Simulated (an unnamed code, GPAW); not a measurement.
# Geometry or basis: what sets the conductance of an Ir chain with a Pd atom on top of one atom, part 2 of 3

How well does an Ir chain with a Pd atom on top of one atom conduct once its atoms have relaxed, and how much do cheaper levels lose?

GPAW 26.7.0 and the unnamed code; unnamed-code plane waves; relaxation of the junction with the lead ends held (the session's first sound run).

So far. Step 2 (Relaxing the atoms): The relaxation lowered the energy of the cell by 1.42 eV.

## Step 3: Plane-wave reference (PBE)

A plane-wave run comes first: its basis does not favour the atoms, so it serves as the reference for the orbital bases.

This step: unnamed-code plane waves; Landauer transmission by layers, zero bias (unnamed code).

The input, input.yaml:

```yaml
crystal:
  lattice:
    - [9.0, 0.0, 0.0]
    - [0.0, 9.0, 0.0]
    - [0.0, 0.0, 39.1]
  atoms:
    - { symbol: Ir, position: [0.5, 0.5, 0.0294117647] }
    - { symbol: Ir, position: [0.5, 0.5, 0.0882352941] }
    - { symbol: Ir, position: [0.5, 0.5, 0.1470588235] }
    - { symbol: Ir, position: [0.5, 0.5, 0.2058823529] }
    - { symbol: Ir, position: [0.5, 0.5, 0.2647058824] }
    - { symbol: Ir, position: [0.5, 0.5, 0.3235294118] }
    - { symbol: Ir, position: [0.4897123944, 0.4361326957, 0.3847244767] }
    - { symbol: Ir, position: [0.4970384334, 0.5118076291, 0.44343186] }
    - { symbol: Ir, position: [0.4374232161, 0.4152815884, 0.5001577676] }
    - { symbol: Pd, position: [0.6770222695, 0.5472710289, 0.4991985901] }
    - { symbol: Ir, position: [0.4975720116, 0.5116829281, 0.5565727063] }
    - { symbol: Ir, position: [0.4870668363, 0.4369422888, 0.6152987933] }
    - { symbol: Ir, position: [0.5, 0.5, 0.6764705882] }
    - { symbol: Ir, position: [0.5, 0.5, 0.7352941176] }
    - { symbol: Ir, position: [0.5, 0.5, 0.7941176471] }
    - { symbol: Ir, position: [0.5, 0.5, 0.8529411765] }
    - { symbol: Ir, position: [0.5, 0.5, 0.9117647059] }
    - { symbol: Ir, position: [0.5, 0.5, 0.9705882353] }
kpoints:
  mp_grid: { grid: [1, 1, 2] }
hamiltonian:
  xc: pbe
scf:
  occupations: { method: fermi_dirac, width: 0.1 }
output:
  transmission:
    leads: [[0, 1]]
    e_range: [-2, 2]
    de: 0.025
    kmesh: [1, 1]
    reduced_basis: true
  write_potential: true
  write_density: true
  volumetric_format: npy
```

Run with:

```
> dft run input.yaml --threads 4 --pin off --max-ram 8192MiB --backend cpu --events-out ev --progress --plain --runs-dir out
```

Numbers of over 12 decimals in the logs are rounded to 6 here.

The program printed:

```text
[...]
Crystal: 18 atoms, lattice volume = 3167.100 Å³
Basis set: ecut = 420 eV, 61855 PW (Γ)
Bands: 185, of which v1, the nominal top of the filled ones, is band 154 counted from 1 (153 counted from 0)
Symmetry: 1 space group operations
[...]
k-points: 2
[...]
SCF iter   1: F=—  HF=-209809.254392 eV  |F-HF|=—  |Δ(HF+E_count)|=         —  Δρ=1.53e-2  dr2=9.42e1  ethr=1.77e-3  ⟨swp⟩=6.5  Hψ=1383  notcnv=0  defer=5
[...]
SCF iter  11: F=-209808.655983 eV  HF=-209808.655983 eV  |F-HF|=3.11e-8  |Δ(HF+E_count)|=   4.53e-8  Δρ=7.94e-7  dr2=3.76e-8  ethr=3.26e-11  ⟨swp⟩=17.0  Hψ=1080  notcnv=0
SCF 1 converged in 11 iterations: F = -209808.655983 eV  dr2 = 3.76e-8
[...]
transmission: 49 of 294 steps passed
transmission: 98 of 294 steps passed
[...]
transmission: 294 of 294 steps passed
WARN: The output density's exchange-correlation potential varies sharply where the density is thin. Do not read a vacuum level from v_tot or v_xc, or from such a field of the output density. On a cell that repeats whose density bears no net charge and no dipole along the vacuum's axis use v_es (v_loc + v_h of the components); under efield.dipole_correction with no amplitude use v_es + v_field, which holds any externa [...]
SCF converged after 11 iterations
Free energy (F): -209808.655983 eV
[...]
Internal energy: -209806.927509 eV  (E = F + TS)
E sigma→0 (E₀):  -209807.791746 eV
Entropy (-TS):   -1.728475 eV (-96.026 meV/atom)
Fermi energy:    -3.186737 eV
[...]
--- Band table (eV) ---
  k-point 0: bands = [... 150 lower, -3.3045, -3.2526, -3.2212, -3.2089, -3.1636, -3.1603, -3.1534, -3.1379, ... 27 higher]
  k-point 1: bands = [... 150 lower, -3.3019, -3.2282, -3.2205, -3.1719, -3.1597, -3.1502, -3.0942, -3.0482, ... 27 higher]
--- Transmission ---
  basis      : 717 plane waves across, 49 finite elements along
  points     : 1, standing for a mesh of 1 x 1
  filling    : by the input's occupations and mesh, since the crystals that have channels conduct as metals do. If one of these is a semiconductor, that mesh has misplaced its level
  energies   : 161 from -2.000000 to 2.000000 eV about the Fermi level, 0.025000 eV apart; the leads are filled to 0.000000 eV, and channels, transmission and decay are at 0.000000 eV
  crystal 0  : Ir1, at the sites [0, 1], period 2.3000 Å, over 27.60 Å; its Hamiltonian steps by up to 4.2 meV
    offset         : up to 0.0000 Å between an atom of the period and one for which it stands
    filled         : 9.0 meV over the level at which it is neutral
    channels       : 6.000000e0 a spin
    conductance    : 5.5220e14 S/m² at 300 K; may be off by some 0.0 % by where its bands' edges are placed, 1.1 % from the distance to neutral
  junction   : crystal 0 to crystal 0, 0.70 to 37.50 Å
    transmission   : 2.567512e0 a spin
    error estimate : 1.275994e-3 a spin from the reduction of the transverse basis, at the most 3.965551e-3 at -1.425000 eV
    conductance    : 2.4197e14 S/m² at 300 K (2.4145e14 on every other energy)
    error estimate : 0.2 % from the energy spacing and 0.0 % from band edges of the leads and from resonances (wavevectors taken as independent; lower de), 0.1 % from the reduction of the transverse basis, 1.1 % from the steps of its leads' Hamiltonians or their offsets (lay more layers), 1.2 % from the distance to neutral
    resistance     : 2.3218e-3 Ω µm² beyond half of each lead's own
```

The job ended after 2.6 min (4 threads of Arm Neoverse V1, shared host; peak memory 5.2 GiB).

The column dr2 measures how far the density is from self-consistency, as an energy; F and HF (Harris–Foulkes) agree once it is small.

This step gave:

| Item | Value |
| --- | --- |
| free energy | -209808.6560 eV |
| lead level | 0 eV from the Fermi level |
| transmission at the Fermi level (one spin) | 2.568 |
| open channels of the lead at the Fermi level (one spin) | 6 |
| step of the potential along the lead | 4.2 meV |
| offset of the lead | 0 Å |
| filling of the lead less its bulk value, in size | 9 meV |
| conductance | 2.530 G₀ |

One spin. Transmission, zone mean against energy, zero at the Fermi level:

```tsv
energy (eV)	transmission, zone mean
-2.000	1.23
-1.800	1.52
-1.600	2.25
-1.450	3.49
-1.400	2.90
-1.200	2.56
-1.000	2.94
-0.800	3.63
-0.750	3.78
-0.600	3.39
-0.400	3.53
-0.200	2.82
0.000	2.57
0.200	1.56
0.400	1.49
0.600	1.59
0.800	1.22
1.000	1.10
1.200	1.07
1.400	1.06
1.600	1.17
1.775	1.38
1.800	1.37
2.000	1.07
```

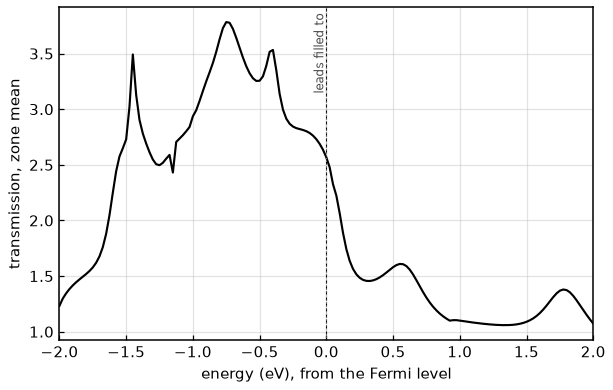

Transmission, zone mean against energy.

One spin. Table of open channels, zone mean by energy, zero at the Fermi level:

```tsv
energy (eV)	open channels, zone mean
-2.000	3
-1.800	4
-1.600	4
-1.400	6
-1.200	6
-1.000	6
-0.800	6
-0.600	6
-0.400	6
-0.200	6
0.000	6
0.200	4
0.400	4
0.600	4
0.800	4
1.000	3
1.200	3
1.400	3
1.600	3
1.800	3
2.000	3
```

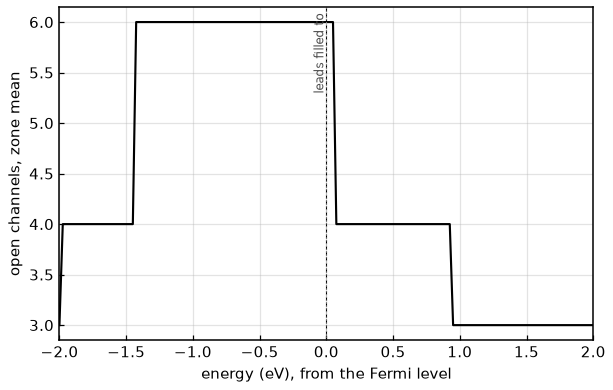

Open channels, zone mean against energy.

Crystal 0, spin -, k parallel (0, 0); distinct values, listed up to 1.5 1/Å. Table of Im kz of the slowest decaying states by energy, zero at the Fermi level:

```tsv
energy (eV)	decay 1 (Å⁻¹)	decay 2 (Å⁻¹)	decay 3 (Å⁻¹)	decay 4 (Å⁻¹)
-2.0000	0.0445	0.549	0.549	1.33
-1.7500	0.414	0.415	1.31	1.31
-1.5000	0.183	0.184	1.28	1.28
-1.2500	1.26	1.26	1.32	1.43
-1.0000	1.23	1.23	1.29	1.41
-0.7500	1.20	1.20	1.26	1.38
-0.5000	1.18	1.18	1.24	1.36
-0.2500	1.15	1.15	1.21	1.33
0.0000	1.12	1.12	1.18	1.31
0.2500	0.284	0.284	1.09	1.09
0.5000	0.414	1.06	1.06	1.13
0.7500	0.501	0.501	1.03	1.03
1.0000	0.0968	0.567	0.567	1.00
1.2500	0.215	0.621	0.621	0.969
1.5000	0.282	0.665	0.936	0.936
1.7500	0.332	0.702	0.702	0.903
2.0000	0.371	0.735	0.735	0.870
```

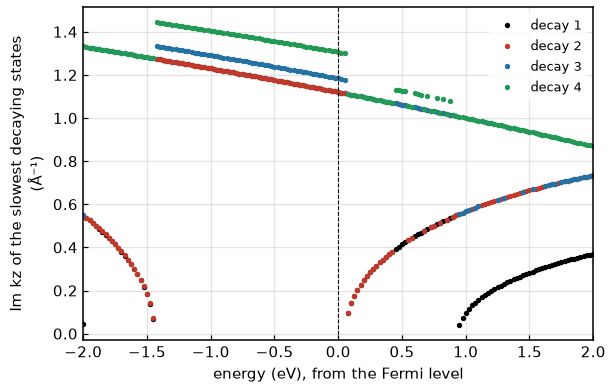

Im kz of the slowest decaying states against energy.

Crystal 0, spin -, k parallel (0, 0). Table of Re kz of states that move upwards by energy, zero at the Fermi level:

```tsv
energy (eV)	channel 1 (Å⁻¹)	channel 2 (Å⁻¹)	channel 3 (Å⁻¹)	channel 4 (Å⁻¹)	channel 5 (Å⁻¹)	channel 6 (Å⁻¹)
-2.000	-0.680	-0.680	0.708	-	-	-
-1.500	-0.600	-0.600	0.414	0.750	-	-
-1.000	-0.525	-0.524	0.529	0.529	0.591	0.796
-0.500	-0.452	-0.451	0.721	0.829	0.829	0.856
0.000	-0.380	-0.379	0.806	0.951	1.21	1.21
0.500	-0.307	-0.307	0.859	1.09	-	-
1.000	-0.233	-0.233	0.902	-	-	-
1.500	-0.153	-0.152	0.941	-	-	-
2.000	-0.0496	-0.0487	0.980	-	-	-
```

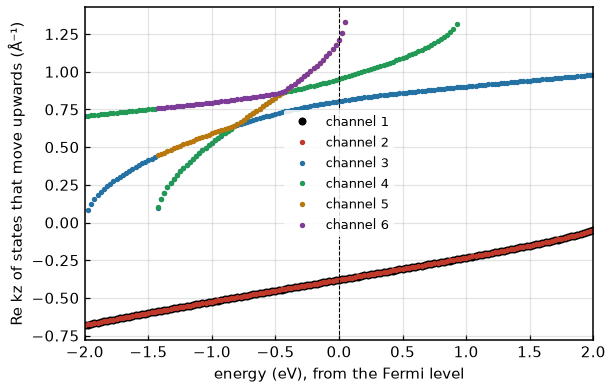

Re kz of states that move upwards, plotted against energy.

The electrostatic potential energy of an electron (with the applied field's), less the Fermi level, planar mean oscillates, so the rows of the table below give means over windows of 2.32 Å about each position, cut where the curve ends. Its first 14 maxima inside the range that stand out by 2 % of the span (Å: eV): 2.3: 5.28, 4.6: 5.27, 7.0: 5.26, 9.3: 5.25, 11.4: 5.23, 13.9: 5.19, 16.2: 4.99, 18.4: 4.40, 20.7: 4.42, 22.9: 4.99, 25.2: 5.19, 27.7: 5.23, 29.8: 5.25, 32.1: 5.26. Its first 14 minima: 1.2: 3.44, 3.5: 3.44, 5.8: 3.44, 8.1: 3.45, 10.3: 3.43, 12.6: 3.39, 15.1: 3.29, 17.4: 3.06, 19.6: 0.849, 21.7: 3.06, 24.0: 3.29, 26.5: 3.39, 28.8: 3.43, 31.0: 3.45.

Electrostatic potential energy of an electron (with the applied field's), less the Fermi level, planar mean against z; means over each step:

```tsv
z (Å)	electrostatic potential energy of an electron (with the applied field's), less the Fermi level, planar mean (eV)
1.16	4.36
3.48	4.36
5.80	4.35
8.12	4.35
10.44	4.33
12.76	4.29
15.08	4.19
17.40	3.88
19.72	2.64
22.04	3.97
24.36	4.22
26.68	4.30
29.00	4.33
31.32	4.35
33.64	4.35
35.96	4.36
38.28	4.14
```

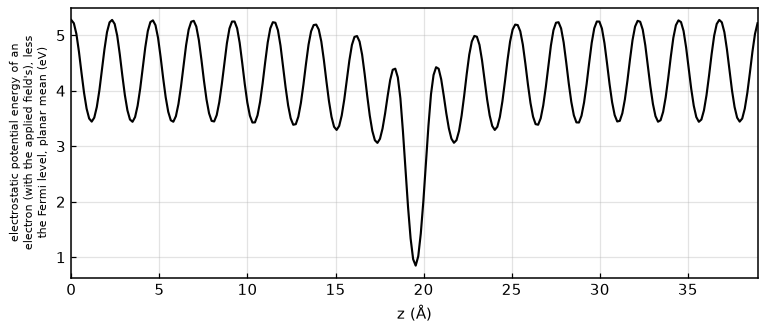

Electrostatic potential energy of an electron (with the applied field's), less the Fermi level, planar mean, plotted against z.

The valence density, planar mean oscillates, so the rows of the table below give means over windows of 2.32 Å about each position, cut where the curve ends. Its first 14 maxima inside the range that stand out by 2 % of the span (Å: e/Å³): 1.2: 0.180, 3.5: 0.179, 5.8: 0.179, 8.1: 0.178, 10.3: 0.178, 12.6: 0.178, 15.1: 0.179, 17.4: 0.180, 19.6: 0.385, 21.7: 0.180, 24.0: 0.179, 26.5: 0.178, 28.8: 0.178, 31.0: 0.178. Its first 14 minima: 2.3: 0.0278, 4.6: 0.0278, 7.0: 0.0279, 9.3: 0.0282, 11.4: 0.0282, 13.9: 0.0240, 16.2: 0.0272, 18.4: 0.0393, 20.7: 0.0380, 22.9: 0.0272, 25.2: 0.0240, 27.7: 0.0282, 29.8: 0.0282, 32.1: 0.0279.

Valence density, planar mean against z; means over each step:

```tsv
z (Å)	valence density, planar mean (e/Å³)
1.16	0.0907
3.48	0.0907
5.80	0.0907
8.12	0.0908
10.44	0.0907
12.76	0.0900
15.08	0.0906
17.40	0.0940
19.72	0.184
22.04	0.0922
24.36	0.0899
26.68	0.0906
29.00	0.0907
31.32	0.0908
33.64	0.0908
35.96	0.0908
38.28	0.106
```

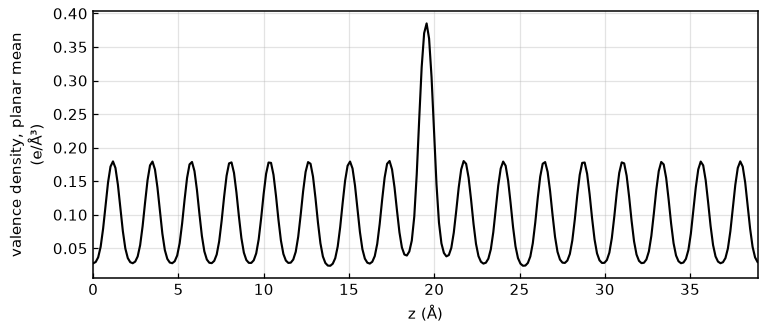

Valence density, planar mean, plotted against z.

T at the Fermi level is 2.57 of 6 open channels a spin, without spin-orbit coupling, which is large for these atoms.

## Step 4: GPAW, dzp

The script solves lead and junction separately, takes H and S in the orbital basis, and joins semi-infinite leads through their self-energies; the dzp basis is the working standard.

This step: GPAW LCAO, PAW setups; Landauer transmission from Green's functions with principal layers (ASE), zero bias (GPAW 26.7.0).

The input, run.py:

```python
import json
import numpy as np
from ase import Atoms
from ase.transport.calculators import TransportCalculator
from gpaw import GPAW, FermiDirac
from gpaw.lcao.tools import get_lcao_hamiltonian
from scipy.linalg import eigh

# The junction with lead layers at both ends, along the third cell vector
device = Atoms(
    ['Ir', 'Ir', 'Ir', 'Ir', 'Ir', 'Ir', 'Ir', 'Ir', 'Ir', 'Pd', 'Ir', 'Ir', 'Ir', 'Ir', 'Ir', 'Ir', 'Ir', 'Ir'],
    positions=[
        [4.50000, 4.50000, 1.15000],
        [4.50000, 4.50000, 3.45000],
        [4.50000, 4.50000, 5.75000],
        [4.50000, 4.50000, 8.05000],
        [4.50000, 4.50000, 10.35000],
        [4.50000, 4.50000, 12.65000],
        [4.40741, 3.92519, 15.04273],
        [4.47335, 4.60627, 17.33819],
        [3.93681, 3.73753, 19.55617],
        [6.09320, 4.92544, 19.51866],
        [4.47815, 4.60515, 21.76199],
        [4.38360, 3.93248, 24.05818],
        [4.50000, 4.50000, 26.45000],
        [4.50000, 4.50000, 28.75000],
        [4.50000, 4.50000, 31.05000],
        [4.50000, 4.50000, 33.35000],
        [4.50000, 4.50000, 35.65000],
        [4.50000, 4.50000, 37.95000]],
    cell=[[9.0, 0.0, 0.0], [0.0, 9.0, 0.0], [0.0, 0.0, 39.1]],
    pbc=True)

# One principal layer of the lead: the first 5 atoms of the device
lead = Atoms(
    ['Ir', 'Ir', 'Ir', 'Ir', 'Ir'],
    positions=[
        [4.50000, 4.50000, 1.15000],
        [4.50000, 4.50000, 3.45000],
        [4.50000, 4.50000, 5.75000],
        [4.50000, 4.50000, 8.05000],
        [4.50000, 4.50000, 10.35000]],
    cell=[[9.0, 0.0, 0.0], [0.0, 9.0, 0.0], [0.0, 0.0, 11.5]],
    pbc=True)

settings = dict(mode='lcao', basis='dzp', xc='PBE', h=0.2,
                occupations=FermiDirac(0.1), maxiter=250,
                mixer=dict(beta=0.1, nmaxold=8, weight=100.0),
                convergence=dict(density=0.0001))
energies = np.arange(-2, 2 + 1e-9, 0.025)
eta = 0.0001
n1, n2 = 1, 1
# k and -k transmit alike, so half of the mesh across the current serves
mesh = [(i, j) for i in range(n1) for j in range(n2) if (i, j) <= (-i % n1, -j % n2)]
weights = np.array([1 if (i, j) == (-i % n1, -j % n2) else 2 for i, j in mesh]) / (n1 * n2)

# [... helper functions left out ...]
fermi_lead = ground_state(lead, (1, 1, 10), 'lead.txt')
fermi_device = ground_state(device, (1, 1, 2), 'device.txt')
# [... loop over the mesh left out, but for ...]
        # Shift the lead onto the potential of the device's first layer
        shift = ((H[:, 0, 0] - H0[:, 0, 0]) / S0[0, 0]).real.mean()
# [...]
kT = 8.617333e-5 * 300
bias = [0.1, 0.2, 0.5, 1.0, 1.5, 2.0]
# [... integrals and printing left out ...]
```

Run with:

```
> OMP_NUM_THREADS=1 OPENBLAS_NUM_THREADS=1 python run.py
```

The program printed:

```text
basis functions: device 486, principal layer 135
Fermi level: lead -3.8817 eV, device -3.7411 eV; lead shifted by -0.0019 eV
largest coupling past the next layer 1.48e-06 eV, largest misfit of the first layer 0.127 eV
  E-E_F (eV)   T (one spin)  [channel counts left out]
    -2.000    1.2409e+00
    -1.975    1.2860e+00
    -1.950    1.3276e+00
    -1.925    1.3651e+00
    -1.900    1.3990e+00
    -1.875    1.4308e+00
    -1.850    1.4599e+00
    -1.825    1.4898e+00
    -1.800    1.5218e+00
    -1.775    1.5588e+00
    -1.750    1.6049e+00
    -1.725    1.6670e+00
    -1.700    1.7546e+00
    -1.675    1.8814e+00
    -1.650    2.0574e+00
    -1.625    2.2677e+00
[...]
1.825    1.2370e+00
     1.850    1.1810e+00
     1.875    1.1228e+00
     1.900    1.0646e+00
     1.925    1.0075e+00
     1.950    9.9596e-01
     1.975    9.9787e-01
     2.000    9.9864e-01
conductance at 300 K: 2.5788 G0 a cell; thermopower 8.576 uV/K
current from the zero-bias T(E) at 0.1 V: 19.89 uA
current from the zero-bias T(E) at 0.2 V: 39.212 uA
current from the zero-bias T(E) at 0.5 V: 92.094 uA
current from the zero-bias T(E) at 1.0 V: 186.5 uA
current from the zero-bias T(E) at 1.5 V: 285.01 uA
current from the zero-bias T(E) at 2.0 V: 369.54 uA
```

This step gave:

- conductance: 2.579 G₀
- largest coupling past the next principal layer: 1.48e-6 eV
- largest misfit of the first principal layer: 0.1269 eV
- shift that aligns the lead: -0.001904 eV
- basis functions of the junction: 486
- basis functions of a principal layer: 135
- transmission at the Fermi level (one spin): 2.606

One spin. The transmission, zone mean by energy, zero at the Fermi level:

```tsv
energy (eV)	transmission, zone mean
-2.000	1.24
-1.800	1.52
-1.600	2.45
-1.400	3.22
-1.200	2.42
-1.000	2.89
-0.800	3.37
-0.675	3.82
-0.600	3.63
-0.425	3.71
-0.400	3.70
-0.200	2.87
0.000	2.61
0.200	1.49
0.400	1.50
0.600	1.53
0.800	1.17
1.000	1.10
1.200	1.06
1.400	1.06
1.600	1.21
1.725	1.36
1.800	1.29
2.000	0.999
```

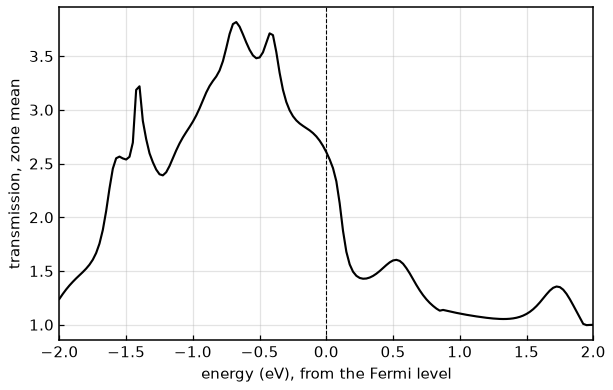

Transmission, zone mean against energy.

Not self-consistent under bias; the bias window is split evenly. Table of current through one cell, from the zero-bias transmission by bias:

```tsv
bias (V)	current through one cell, from the zero-bias transmission (μA)
0.100	19.9
0.200	39.2
0.500	92.1
1.000	186
1.500	285
2.000	370
```

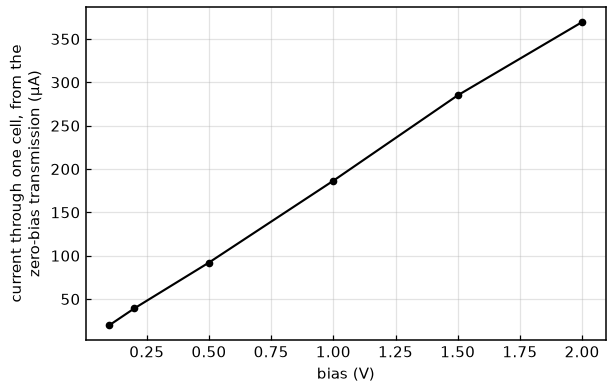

Current through one cell, from the zero-bias transmission against bias.

The transmission of the three most open eigenchannels by energy, zero at the Fermi level:

```tsv
energy (eV)	channel 1	channel 2	channel 3
-2.000	0.818	0.384	0.0309
-1.800	0.971	0.443	0.0815
-1.600	0.994	0.895	0.562
-1.400	0.998	0.981	0.765
-1.200	0.998	0.625	0.421
-1.000	0.958	0.946	0.665
-0.800	0.968	0.951	0.739
-0.600	0.993	0.826	0.772
-0.400	0.993	0.800	0.720
-0.200	0.986	0.961	0.812
0.000	0.989	0.905	0.696
0.200	0.886	0.329	0.268
0.400	0.945	0.444	0.106
0.600	0.988	0.515	0.0219
0.800	0.959	0.215	2.5e-4
1.000	0.967	0.135	0.00142
1.200	0.923	0.139	0.00224
1.400	0.837	0.219	0.00296
1.600	0.675	0.529	0.00365
1.800	0.987	0.297	0.00335
2.000	0.999	9.8e-8	2.5e-9
```

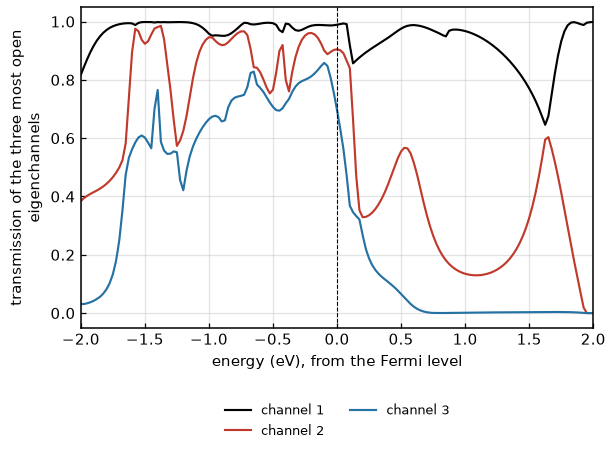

Transmission of the three most open eigenchannels against energy.

At the Fermi level T is 2.61 against 2.57 in plane waves. Couplings past the next layer reach 1.5e-6 eV, small enough to drop; the matrix elements of the cell's first layer differ from the bulk lead's by up to 0.13 eV. That layer keeps its own values in the calculation, and only beyond it is the lead taken as perfect. The Fermi levels of lead and junction count from different zeros of potential, one for each periodic cell; with both set to zero, the small remaining shift is what aligns them. Without spin-orbit coupling, which is large for these atoms, channel counts and T are those of the scalar-relativistic bands. By hand: G = 2.579 × 77.48 μS = 200 μS, a resistance of 5.00 kΩ; at 0.1 V a linear junction would pass 20.0 μA, and the integral over the bias window gives 19.9 μA.

[end of part 2 of 3]

[Logs are printed without paths, hosts, clocks, repeated set-up lines and the standing remarks that a program may print on its own settings, such as how far it seeks lower states.]

[Hosts, paths, dates, database ids (printed as entryN), source tags and the programs' standing remarks are cut or masked in the printed files.]
